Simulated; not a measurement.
# CN on Sc(0001): change of the work function, part 2 of 6

How does CN on the hcp site change the work function of Sc(0001) as the layer fills?

Plane-wave DFT, PBEsol, built-in PAW (the session's first sound run).

So far, work function, upper face (eV): step 2 (the clean slab) 3.62.

In doubt: Bader basins on short bonds can need a finer grid, which would bear on Bader charges.

### 3. The covered slab, k-mesh 4×4×1, coverage 0.111 ML

System of this step: CN/Sc(0001). The cell holds 38 atoms: 36 Sc, 1 C and 1 N. Its edges and angles: a = 9.930 Å, b = 9.930 Å, c = 28.352 Å, α = 90.0°, β = 90.0°, γ = 60.0°. Vacuum lies along c.

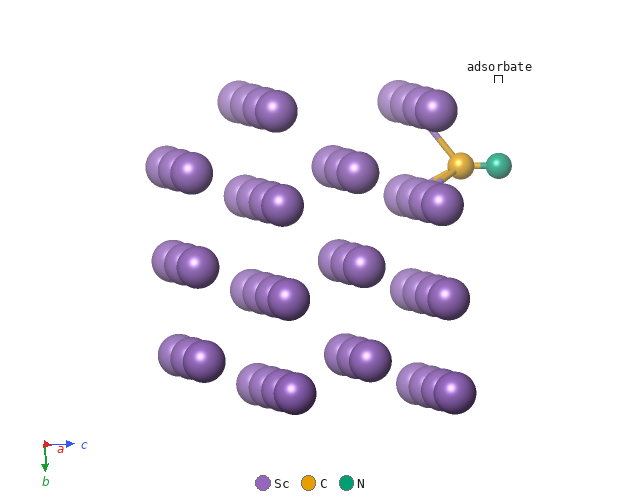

The cell of this step (scandium purple, carbon orange, nitrogen teal). Bonds to atoms that aren't drawn are left out. Some periodic images of atoms are drawn too.

The clean slab as it ended is repeated in the plane and the adsorbate is set on one face; the cell's size fixes the coverage, and the k-mesh shrinks with it to keep the sampling density about even. Adsorbate and upper layers relax, since the dipole depends on the height.

input.yaml reads:

```yaml
crystal:
  lattice:
    - [9.93, 0.0, 0.0]
    - [4.965, 8.5996322595, 0.0]
    - [0.0, 0.0, 28.3523784045]
  atoms:
    - { symbol: Sc, position: [0.2222222222, 0.2222222222, 0.3174336866] }
    - { symbol: Sc, position: [0.0, 0.0, 0.4104794961] }
    - { symbol: Sc, position: [0.2222222222, 0.2222222222, 0.5001836465] }
    - { symbol: Sc, position: [0.0, 0.0, 0.5863114795] }
    - { symbol: Sc, position: [0.2222222222, 0.5555555556, 0.3174336866] }
    - { symbol: Sc, position: [0.0, 0.3333333333, 0.4104794961] }
    - { symbol: Sc, position: [0.2222222222, 0.5555555556, 0.5001836465] }
    - { symbol: Sc, position: [0.0, 0.3333333333, 0.5863114795] }
    - { symbol: Sc, position: [0.2222222222, 0.8888888889, 0.3174336866] }
    - { symbol: Sc, position: [0.0, 0.6666666667, 0.4104794961] }
    - { symbol: Sc, position: [0.2222222222, 0.8888888889, 0.5001836465] }
    - { symbol: Sc, position: [0.0, 0.6666666667, 0.5863114795] }
    - { symbol: Sc, position: [0.5555555556, 0.2222222222, 0.3174336866] }
    - { symbol: Sc, position: [0.3333333333, 0.0, 0.4104794961] }
    - { symbol: Sc, position: [0.5555555556, 0.2222222222, 0.5001836465] }
    - { symbol: Sc, position: [0.3333333333, 0.0, 0.5863114795] }
    - { symbol: Sc, position: [0.5555555556, 0.5555555556, 0.3174336866] }
    - { symbol: Sc, position: [0.3333333333, 0.3333333333, 0.4104794961] }
    - { symbol: Sc, position: [0.5555555556, 0.5555555556, 0.5001836465] }
    - { symbol: Sc, position: [0.3333333333, 0.3333333333, 0.5863114795] }
    - { symbol: Sc, position: [0.5555555556, 0.8888888889, 0.3174336866] }
    - { symbol: Sc, position: [0.3333333333, 0.6666666667, 0.4104794961] }
    - { symbol: Sc, position: [0.5555555556, 0.8888888889, 0.5001836465] }
    - { symbol: Sc, position: [0.3333333333, 0.6666666667, 0.5863114795] }
    - { symbol: Sc, position: [0.8888888889, 0.2222222222, 0.3174336866] }
    - { symbol: Sc, position: [0.6666666667, 0.0, 0.4104794961] }
    - { symbol: Sc, position: [0.8888888889, 0.2222222222, 0.5001836465] }
    - { symbol: Sc, position: [0.6666666667, 0.0, 0.5863114795] }
    - { symbol: Sc, position: [0.8888888889, 0.5555555556, 0.3174336866] }
    - { symbol: Sc, position: [0.6666666667, 0.3333333333, 0.4104794961] }
    - { symbol: Sc, position: [0.8888888889, 0.5555555556, 0.5001836465] }
    - { symbol: Sc, position: [0.6666666667, 0.3333333333, 0.5863114795] }
    - { symbol: Sc, position: [0.8888888889, 0.8888888889, 0.3174336866] }
    - { symbol: Sc, position: [0.6666666667, 0.6666666667, 0.4104794961] }
    - { symbol: Sc, position: [0.8888888889, 0.8888888889, 0.5001836465] }
    - { symbol: Sc, position: [0.6666666667, 0.6666666667, 0.5863114795] }
    - { symbol: C, position: [0.2222222222, 0.2222222222, 0.6409472301] }
    - { symbol: "N", position: [0.2222222222, 0.2222222222, 0.6825663134] }
kpoints:
  mp_grid: { grid: [4, 4, 1] }
hamiltonian:
  xc: pbesol
scf:
  occupations: { method: fermi_dirac, width: 0.1 }
  convergence: { dr2_threshold: 1.0e-08 }
efield:
  axis: 3
  dipole_correction: true
  ramp_position: 0.97
  ramp_width: 0.06
relax:
  f_tol: 0.02
  max_steps: 60
  constraints:
    - { sites: [0, 1, 4, 5, 8, 9, 12, 13, 16, 17, 20, 21, 24, 25, 28, 29, 32, 33] }
output:
  bader: true
  write_potential: true
  write_density: true
  volumetric_format: npy
```

The run is started by

```sh
dft run input.yaml --threads 4 --pin off --max-ram 12288MiB --backend cpu --events-out ev --progress --plain --runs-dir out
```

Numbers of over 12 decimals in the logs are rounded to 6 here.

Log:

```text
[...]
Crystal: 38 atoms, lattice volume = 2421.133 Å³
Basis set: ecut = 420 eV, 47423 PW (Γ), exchange–correlation on 144×144×384 points (8 copies of the dense FFT grid, shifted against one another)
Bands: 243, of which v1, the nominal top of the filled ones, is band 203 counted from 1 (202 counted from 0)
Symmetry: 6 space group operations
[...]
k-points: 4 of 16 (time reversal used)
[...]
SCF iter   1: F=—  HF=-76621.400703 eV  |F-HF|=—  |Δ(HF+E_count)|=         —  Δρ=5.33e-3  dr2=1.25e1  ethr=1.77e-3  p=-0.267 e·Å  D=-2.00e-2 V/Å  ΔV_dip=0.57 eV  dr2_dipole=2.05e0  V_vac-E_F(+/−)=4.22/3.65 eV  ⟨swp⟩=13.8  Hψ=5409  notcnv=0
[...]
SCF iter  12: F=-76621.081438 eV  HF=-76621.081438 eV  |F-HF|=3.67e-9  |Δ(HF+E_count)|=   2.04e-8  Δρ=1.59e-7  dr2=1.51e-9  ethr=2.47e-12  p=-0.183 e·Å  D=-1.37e-2 V/Å  ΔV_dip=0.39 eV  dr2_dipole=1.51e-12  V_vac-E_F(+/−)=4.09/3.70 eV  ⟨swp⟩=18.2  Hψ=7894  notcnv=0
SCF 1 converged in 12 iterations: F = -76621.081438 eV  dr2 = 1.51e-9
[...]
relax step   1: F+E_penalty+E_count = -76621.08143813 eV  Δ(F+E_penalty+E_count) = +0.000e0 eV  max|allowed force component| = 3.770e-1 eV/Å  Δτ_max = 0.0000 Å  (12 SCF iters, accepted)
[...]
SCF iter  11: F=-76621.128223 eV  HF=-76621.128223 eV  |F-HF|=1.58e-8  |Δ(HF+E_count)|=   2.11e-8  Δρ=2.93e-7  dr2=4.38e-9  ethr=2.47e-12  p=-0.209 e·Å  D=-1.56e-2 V/Å  ΔV_dip=0.44 eV  dr2_dipole=1.02e-10  V_vac-E_F(+/−)=4.14/3.70 eV  ⟨swp⟩=12.5  Hψ=7780  notcnv=0
SCF 2 converged in 11 iterations: F = -76621.128223 eV  dr2 = 4.38e-9
[...]
relax step   2: F+E_penalty+E_count = -76621.12822325 eV  Δ(F+E_penalty+E_count) = -4.679e-2 eV  max|allowed force component| = 4.563e-1 eV/Å  Δτ_max = 0.1938 Å  (11 SCF iters, accepted)
SCF iter   1: F=—  HF=-76621.215804 eV  |F-HF|=—  |Δ(HF+E_count)|=         —  Δρ=3.72e-3  dr2=6.17e-1  ethr=1.12e-3  p=-0.209 e·Å  D=-1.56e-2 V/Å  ΔV_dip=0.44 eV  dr2_dipole=2.24e-3  V_vac-E_F(+/−)=4.14/3.70 eV  ⟨swp⟩=3.2  Hψ=1570  notcnv=0
[...]
SCF iter  10: F=-76621.168231 eV  HF=-76621.168231 eV  |F-HF|=1.74e-8  |Δ(HF+E_count)|=   5.01e-8  Δρ=3.48e-7  dr2=7.59e-9  ethr=2.47e-12  p=-0.198 e·Å  D=-1.48e-2 V/Å  ΔV_dip=0.42 eV  dr2_dipole=1.73e-10  V_vac-E_F(+/−)=4.12/3.70 eV  ⟨swp⟩=11.2  Hψ=7871  notcnv=0
SCF 3 converged in 10 iterations: F = -76621.168231 eV  dr2 = 7.59e-9
relax step   3: F+E_penalty+E_count = -76621.16823078 eV  Δ(F+E_penalty+E_count) = -4.001e-2 eV  max|allowed force component| = 5.452e-2 eV/Å  Δτ_max = 0.0692 Å  (10 SCF iters, accepted)
[...]
relax step   4: F+E_penalty+E_count = -76621.16955768 eV  Δ(F+E_penalty+E_count) = -1.327e-3 eV  max|allowed force component| = 7.606e-2 eV/Å  Δτ_max = 0.0148 Å  (9 SCF iters, accepted)
SCF iter   1: F=—  HF=-76621.169689 eV  |F-HF|=—  |Δ(HF+E_count)|=         —  Δρ=7.15e-5  dr2=9.21e-4  ethr=1.14e-6  p=-0.200 e·Å  D=-1.50e-2 V/Å  ΔV_dip=0.42 eV  dr2_dipole=5.75e-5  V_vac-E_F(+/−)=4.12/3.70 eV  ⟨swp⟩=2.0  Hψ=1416  notcnv=0
[...]
SCF iter   7: F=-76621.169613 eV  HF=-76621.169613 eV  |F-HF|=7.79e-9  |Δ(HF+E_count)|=   2.34e-8  Δρ=1.99e-7  dr2=3.33e-9  ethr=2.47e-12  p=-0.200 e·Å  D=-1.50e-2 V/Å  ΔV_dip=0.42 eV  dr2_dipole=2.92e-11  V_vac-E_F(+/−)=4.12/3.70 eV  ⟨swp⟩=11.0  Hψ=6460  notcnv=0
SCF 5 converged in 7 iterations: F = -76621.169613 eV  dr2 = 3.33e-9
relax step   5: F+E_penalty+E_count = -76621.16961297 eV  Δ(F+E_penalty+E_count) = -5.529e-5 eV  max|allowed force component| = 5.056e-3 eV/Å  Δτ_max = 0.0016 Å  (7 SCF iters, accepted)
NSCF: frozen V_eff on 4 k-points
[...]
SCF converged after 7 iterations
Free energy (F): -76621.169613 eV
[...]
Internal energy: -76618.389279 eV  (E = F + TS)
E sigma→0 (E₀):  -76619.779446 eV
Entropy (-TS):   -2.780334 eV (-73.167 meV/atom)
Fermi energy:    1.101724 eV
Dipole field:    D = -0.014954 V/Å  (p = -0.200090 e·Å, saw-weighted, corrected)
Work function:   Φ+ = 4.1240 eV   Φ− = 3.7000 eV
[...]
--- Forces (eV/Å), atoms counted from 1 ---
  atom   1  Sc     0.00000000    -0.00000000     0.37910311
  atom   2  Sc     0.01747412     0.01008869    -0.34879357
  atom   3  Sc    -0.00000000    -0.00000000     0.00114137
  atom   4  Sc    -0.00007542    -0.00004354    -0.00013109
  atom   5  Sc     0.00027954    -0.00061468     0.36734183
  atom   6  Sc    -0.02190010     0.01264403    -0.39975659
  atom   7  Sc     0.00017104     0.00052692     0.00016865
  atom   8  Sc     0.00058548    -0.00033802    -0.00094972
  atom   9  Sc     0.00067210     0.00006525     0.36734183
  atom  10  Sc    -0.00000000    -0.02017738    -0.34879357
  atom  11  Sc    -0.00037081    -0.00041159     0.00016865
  atom  12  Sc     0.00000000     0.00008709    -0.00013109
  atom  13  Sc    -0.00039256     0.00054943     0.36734183
  atom  14  Sc    -0.00000000    -0.02528805    -0.39975659
  atom  15  Sc     0.00054185    -0.00011533     0.00016865
  atom  16  Sc     0.00000000     0.00067605    -0.00094972
  atom  17  Sc     0.00000000    -0.00000000     0.36658804
  atom  18  Sc     0.02190010     0.01264403    -0.39975659
  atom  19  Sc    -0.00000000    -0.00000000    -0.00001968
  atom  20  Sc    -0.00058548    -0.00033802    -0.00094972
  atom  21  Sc    -0.00067210     0.00006525     0.36734183
  atom  22  Sc    -0.00984676     0.00568503    -0.35736107
  atom  23  Sc     0.00037081    -0.00041159     0.00016865
  atom  24  Sc    -0.00011389     0.00006575    -0.00000617
  atom  25  Sc     0.00039256     0.00054943     0.36734183
  atom  26  Sc    -0.01747412     0.01008869    -0.34879357
  atom  27  Sc    -0.00054185    -0.00011533     0.00016865
  atom  28  Sc     0.00007542    -0.00004354    -0.00013109
  atom  29  Sc    -0.00027954    -0.00061468     0.36734183
  atom  30  Sc    -0.00000000    -0.01137006    -0.35736107
  atom  31  Sc    -0.00017104     0.00052692     0.00016865
  atom  32  Sc     0.00000000    -0.00013151    -0.00000617
  atom  33  Sc     0.00000000    -0.00000000     0.36815341
  atom  34  Sc     0.00984676     0.00568503    -0.35736107
  atom  35  Sc    -0.00000000    -0.00000000     0.00068006
  atom  36  Sc     0.00011389     0.00006575    -0.00000617
  atom  37  C      0.00000000    -0.00000000     0.00505615
  atom  38  N     -0.00000000    -0.00000000    -0.00480253
  max |Σ_I F_I| component: 3.18e-5 eV/Å
--- Band table (eV) ---
  k-point 0: bands = [... 199 lower, 1.0267, 1.0267, 1.0278, 1.0746, 1.1496, 1.1554, 1.1574, 1.1574, ... 36 higher]
  k-point 1: bands = [... 199 lower, 1.0470, 1.0484, 1.0672, 1.0806, 1.1262, 1.1318, 1.1629, 1.2048, ... 36 higher]
  k-point 2: bands = [... 199 lower, 1.0477, 1.0588, 1.0628, 1.0829, 1.0877, 1.1564, 1.1634, 1.2792, ... 36 higher]
  k-point 3: bands = [... 199 lower, 1.0246, 1.0679, 1.0698, 1.0856, 1.0894, 1.1110, 1.1690, 1.1848, ... 36 higher]
--- Relaxed structure (5 steps of the walk, 5 accepted, 0 SCFs on fresh bases) ---
  F+E_penalty+E_count = -76621.16961297 eV   max|allowed force component| = 5.056e-3 eV/Å
  atoms:
    - { symbol: Sc, position: [0.222222, 0.222222, 0.317434] }
[...]
- { symbol: Sc, position: [0.222222, 0.222222, 0.499392] }
    - { symbol: Sc, position: [-0.00175894, -0.00175894, 0.586191] }
    - { symbol: Sc, position: [0.222222, 0.555556, 0.317434] }
    - { symbol: Sc, position: [2.2222196305321518e-11, 0.333333, 0.4104794961] }
    - { symbol: Sc, position: [0.222627, 0.555141, 0.500902] }
    - { symbol: Sc, position: [0.011046, 0.327810, 0.588518] }
    - { symbol: Sc, position: [0.222222, 0.888889, 0.317434] }
    - { symbol: Sc, position: [-1.1111056519297335e-11, 0.666667, 0.4104794961] }
    - { symbol: Sc, position: [0.222627, 0.888899, 0.500902] }
    - { symbol: Sc, position: [-0.00175894, 0.670185, 0.586191] }
    - { symbol: Sc, position: [0.555556, 0.222222, 0.317434] }
    - { symbol: Sc, position: [0.333333, 2.2222221139257596e-11, 0.4104794961] }
    - { symbol: Sc, position: [0.555141, 0.222627, 0.500902] }
    - { symbol: Sc, position: [0.327810, 0.011046, 0.588518] }
    - { symbol: Sc, position: [0.555556, 0.555556, 0.317434] }
    - { symbol: Sc, position: [0.333333, 0.333333, 0.4104794961] }
    - { symbol: Sc, position: [0.555556, 0.555556, 0.500322] }
    - { symbol: Sc, position: [0.327810, 0.327810, 0.588518] }
    - { symbol: Sc, position: [0.555556, 0.888889, 0.317434] }
    - { symbol: Sc, position: [0.333333, 0.666667, 0.4104794961] }
    - { symbol: Sc, position: [0.555141, 0.888899, 0.500902] }
    - { symbol: Sc, position: [0.335440, 0.665613, 0.586400] }
    - { symbol: Sc, position: [0.888889, 0.222222, 0.317434] }
    - { symbol: Sc, position: [0.666667, -1.1111114952088104e-11, 0.4104794961] }
    - { symbol: Sc, position: [0.888899, 0.222627, 0.500902] }
    - { symbol: Sc, position: [0.670185, -0.00175894, 0.586191] }
    - { symbol: Sc, position: [0.888889, 0.555556, 0.317434] }
    - { symbol: Sc, position: [0.666667, 0.333333, 0.4104794961] }
    - { symbol: Sc, position: [0.888899, 0.555141, 0.500902] }
    - { symbol: Sc, position: [0.665613, 0.335440, 0.586400] }
    - { symbol: Sc, position: [0.888889, 0.888889, 0.317434] }
    - { symbol: Sc, position: [0.666667, 0.666667, 0.4104794961] }
    - { symbol: Sc, position: [0.888889, 0.888889, 0.499969] }
    - { symbol: Sc, position: [0.665613, 0.665613, 0.586400] }
    - { symbol: C, position: [0.222222, 0.222222, 0.645736] }
    - { symbol: N, position: [0.222222, 0.222222, 0.687456] }
--- Bader charges: 38 sites ---
  site symbol  charge [e]  shift [e] shared [e]
     0     Sc     -0.0896     0.0000    -0.1235
     1     Sc      0.2261     0.0000     0.0982
     2     Sc      0.2200     0.0000     0.0734
     3     Sc     -0.1887     0.0000    -0.2185
     4     Sc     -0.0929     0.0000    -0.1246
     5     Sc      0.2241     0.0000     0.0926
     6     Sc      0.3579     0.0000     0.1708
     7     Sc      0.3011     0.0001     0.2741
     8     Sc     -0.0929     0.0000    -0.1246
     9     Sc      0.2260     0.0000     0.0982
    10     Sc      0.3579     0.0000     0.1708
    11     Sc     -0.1887     0.0000    -0.2185
    12     Sc     -0.0929     0.0000    -0.1246
    13     Sc      0.2241     0.0000     0.0926
    14     Sc      0.3579     0.0000     0.1708
    15     Sc      0.3011     0.0001     0.2741
    16     Sc     -0.0910     0.0000    -0.1237
    17     Sc      0.2241     0.0000     0.0926
    18     Sc      0.3582     0.0000     0.1485
    19     Sc      0.3011     0.0001     0.2741
    20     Sc     -0.0929     0.0000    -0.1246
    21     Sc      0.2156     0.0000     0.0927
    22     Sc      0.3579     0.0000     0.1708
    23     Sc     -0.0662     0.0000    -0.0970
    24     Sc     -0.0929     0.0000    -0.1246
    25     Sc      0.2260     0.0000     0.0982
    26     Sc      0.3579     0.0000     0.1708
    27     Sc     -0.1887     0.0000    -0.2185
    28     Sc     -0.0929     0.0000    -0.1246
    29     Sc      0.2156     0.0000     0.0927
    30     Sc      0.3579     0.0000     0.1708
    31     Sc     -0.0662     0.0000    -0.0970
    32     Sc     -0.0921     0.0000    -0.1255
    33     Sc      0.2156     0.0000     0.0927
    34     Sc      0.3888     0.0000     0.1542
    35     Sc     -0.0663     0.0000    -0.0970
    36      C      0.1370     0.0082     0.1370
    37      N     -1.1441     0.0083    -1.1441
  maxima off the nuclei: 20, with 3.4131 electrons
  on the straight line to a nucleus their density falls by 7.1e-4 to 2.6e-3 of itself; PAW files or a low cutoff
  can make one that falls by little (a run on other files and one at a higher cutoff tell): if they did, read the shared
  charge, to which what the maxima have on the atom's side is counted
  estimated error of the sums over rays = 8.2e-4 e
```

Run time: 10 min. Hardware: 4 threads of Intel Xeon Platinum 8375C at 2.90GHz (Ice Lake), shared host; peak memory 9.6 GiB.

This run has no spin polarisation although its electron count is odd.

Step by step:

```tsv
step	energy less that of the first step (eV)	largest force component (eV/Å)
1	0.0000	0.3770
2	-0.0468	0.4563
3	-0.0868	0.0545
4	-0.0881	0.0761
5	-0.0882	0.0051
```

Forces are held to the 6 operations that the run works with; a distortion that breaks them can't arise in this run.

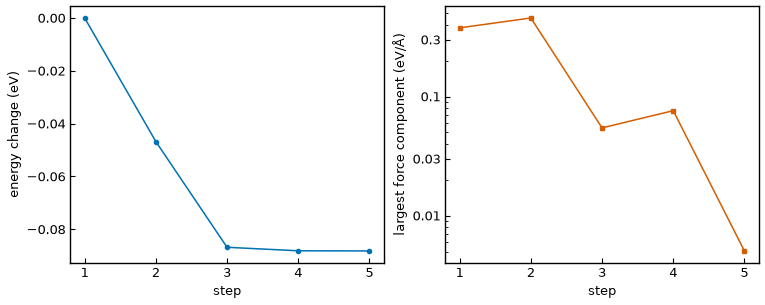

Energy and largest force along the relaxation.

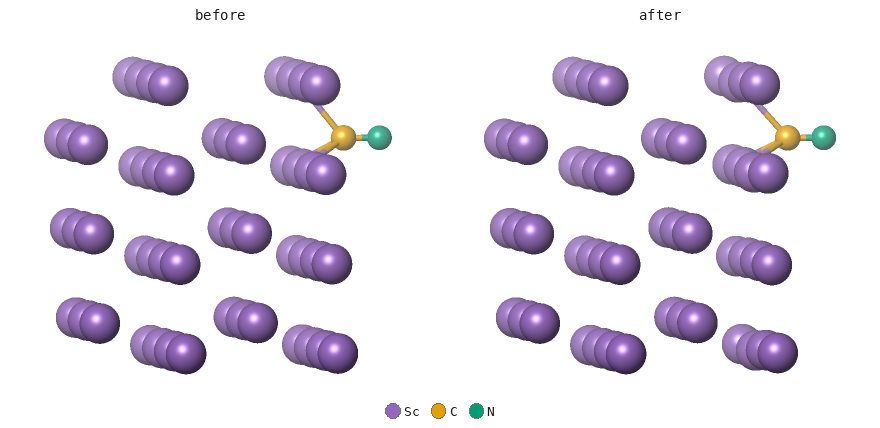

Before and after, at one scale. Bonds to atoms that aren't drawn are left out.

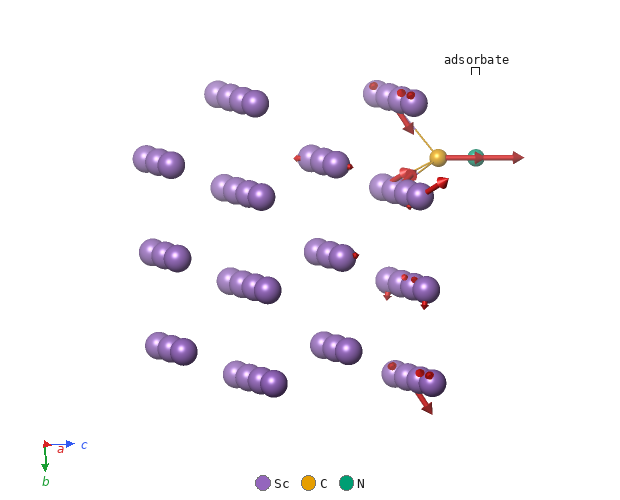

Displacements in the relaxation, exaggerated; the longest in the cell stands for 0.14 Å. Bonds to atoms that aren't drawn are left out. Some periodic images of atoms are drawn too.

The atoms that moved most (Å):

```tsv
atom	dx	dy	dz	length
N38	0.000	0.000	0.139	0.139
C37	0.000	0.000	0.136	0.136
Sc20	-0.082	-0.047	0.063	0.114
Sc16	0.000	0.095	0.063	0.114
Sc8	0.082	-0.047	0.063	0.114
Sc28	0.026	-0.015	-0.003	0.030
Sc4	-0.026	-0.015	-0.003	0.030
Sc12	0.000	0.030	-0.003	0.030
```

Final coordinates:

```cif
data_structure
_symmetry_space_group_name_H-M 'P 1'
_symmetry_Int_Tables_number 1
_cell_length_a 9.9300
_cell_length_b 9.9300
_cell_length_c 28.3524
_cell_angle_alpha 90.000
_cell_angle_beta 90.000
_cell_angle_gamma 60.000
_cell_volume 2421.13
loop_
_atom_site_label
_atom_site_type_symbol
_atom_site_fract_x
_atom_site_fract_y
_atom_site_fract_z
_atom_site_occupancy
Sc1 Sc 0.22222 0.22222 0.31743 1
Sc2 Sc 0.00000 0.00000 0.41048 1
Sc3 Sc 0.22222 0.22222 0.49939 1
Sc4 Sc 0.99824 0.99824 0.58619 1
Sc5 Sc 0.22222 0.55556 0.31743 1
Sc6 Sc 0.00000 0.33333 0.41048 1
Sc7 Sc 0.22263 0.55514 0.50090 1
Sc8 Sc 0.01105 0.32781 0.58852 1
Sc9 Sc 0.22222 0.88889 0.31743 1
Sc10 Sc 0.00000 0.66667 0.41048 1
Sc11 Sc 0.22263 0.88890 0.50090 1
Sc12 Sc 0.99824 0.67018 0.58619 1
Sc13 Sc 0.55556 0.22222 0.31743 1
Sc14 Sc 0.33333 0.00000 0.41048 1
Sc15 Sc 0.55514 0.22263 0.50090 1
Sc16 Sc 0.32781 0.01105 0.58852 1
Sc17 Sc 0.55556 0.55556 0.31743 1
Sc18 Sc 0.33333 0.33333 0.41048 1
Sc19 Sc 0.55556 0.55556 0.50032 1
Sc20 Sc 0.32781 0.32781 0.58852 1
Sc21 Sc 0.55556 0.88889 0.31743 1
Sc22 Sc 0.33333 0.66667 0.41048 1
Sc23 Sc 0.55514 0.88890 0.50090 1
Sc24 Sc 0.33544 0.66561 0.58640 1
Sc25 Sc 0.88889 0.22222 0.31743 1
Sc26 Sc 0.66667 0.00000 0.41048 1
Sc27 Sc 0.88890 0.22263 0.50090 1
Sc28 Sc 0.67018 0.99824 0.58619 1
Sc29 Sc 0.88889 0.55556 0.31743 1
Sc30 Sc 0.66667 0.33333 0.41048 1
Sc31 Sc 0.88890 0.55514 0.50090 1
Sc32 Sc 0.66561 0.33544 0.58640 1
Sc33 Sc 0.88889 0.88889 0.31743 1
Sc34 Sc 0.66667 0.66667 0.41048 1
Sc35 Sc 0.88889 0.88889 0.49997 1
Sc36 Sc 0.66561 0.66561 0.58640 1
C37 C 0.22222 0.22222 0.64574 1
N38 N 0.22222 0.22222 0.68746 1
```

This step gave:

```yaml
energy_at_zero_smearing: -76619.7794 eV
work_function_upper_face: 4.124 eV
dipole_along_the_normal: -0.2001 e·Å
step_between_the_vacuum_levels: 0.4240 eV
```

Running mean over 2.638 Å of the planar mean; the ramp of the sawtooth is left out. Table of electron's electrostatic potential energy less the Fermi level by z:

```tsv
z (Å)	electron's electrostatic potential energy less the Fermi level (eV)
4	3.70
6	3.44
8	-3.43
10	-5.19
12	-5.25
14	-5.15
16	-5.83
18	-1.80
20	3.42
22	4.12
24	4.12
```

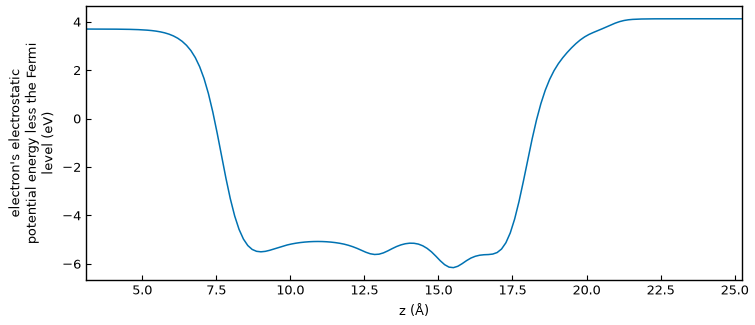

Electron's electrostatic potential energy less the Fermi level against z.

The relaxation took 5 steps and lowered the energy by 0.088 eV; the largest force on the free atoms ends at 0.0051 eV/Å.

The covered face has 4.12 eV, +0.51 eV against the clean one; the bare back face has moved by -0.00 eV, a measure of how thin the slab is.

[end of part 2 of 6]

[Logs are printed without paths, hosts, clocks, repeated set-up lines and the standing remarks that a program may print on its own settings, such as how far it seeks lower states.]

[Hosts, paths, dates, database ids (printed as entryN), source tags and the programs' standing remarks are cut or masked in the printed files.]

[Maps of the electrostatic potential energy from the program leave out the sawtooth potential of an applied field or a dipole correction, so their vacuum need not be flat; planar profiles and work functions include it.]
